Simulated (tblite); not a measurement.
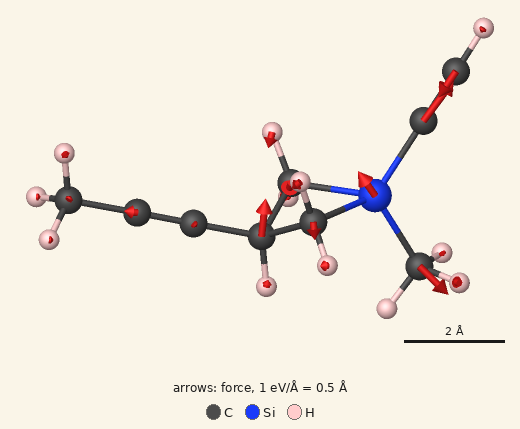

Starting geometry of C$_{9}$H$_{12}$Si with the computed forces as red arrows. Style: ball-and-stick. Shown at a tilt.

The calculation used GFN2-xTB geometry optimisation, gas phase in tblite 0.8.0. 

> Is this structure relaxed? If not, where do the atoms go?

It isn't relaxed: the largest force vector, on a C atom, is 2.09 eV/Å. The final displacements have little in common with the starting forces (cosine between the two patterns 0.05). Over 102 geometry steps the energy falls by 7.44 kcal/mol. The largest move after the best rigid fit is that of an H atom, 1.12 Å. Largest moves by element: H 1.12 Å, C 0.86 Å, Si 0.23 Å. Some distances before and after: C–Si 1.835 → 1.899 Å, C–Si 1.827 → 1.854 Å, C–C 1.576 → 1.552 Å, C–Si 1.893 → 1.914 Å. Bond angles that change, for instance: C–Si–C 117.0° → 109.8°, C–Si–C 111.7° → 118.1°, C–C–C 94.8° → 100.3°. Among other motions, torsion angles change about C–C by about 20°, C–C by about 20°.

Time and hardware: the GFN2-xTB geometry optimisation behind this (22 atoms in its input) needed 3.4 s on one thread of Intel Xeon at 2.5 GHz, with a peak memory of 0.18 GiB. The host was shared with other jobs, which can slow a run.
